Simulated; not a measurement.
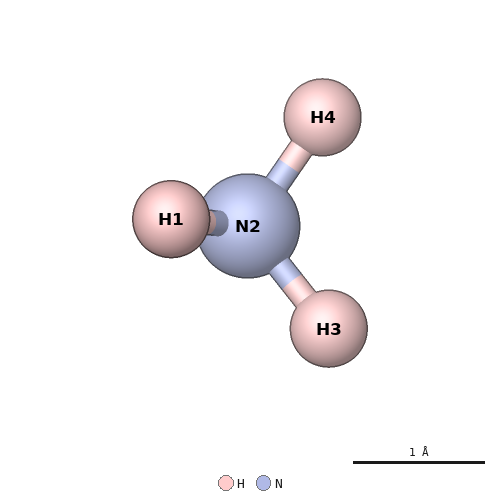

Atoms carry their numbers in the input. Computed geometry: PBE0-D4/def2-TZVP optimisation.

How are the neighbours of atom 2 arranged?

N2 has 3 neighbours (H1 at 1.01, H3 at 1.01, H4 at 1.01 Å); the arrangement is trigonal pyramidal.

Timing: the PBE0-D4/def2-TZVP relaxation behind this (4 atoms in its input) needed 0.65 s of wall time on 4 threads of Arm Neoverse V2. The host was shared with other jobs. The program was a development build.
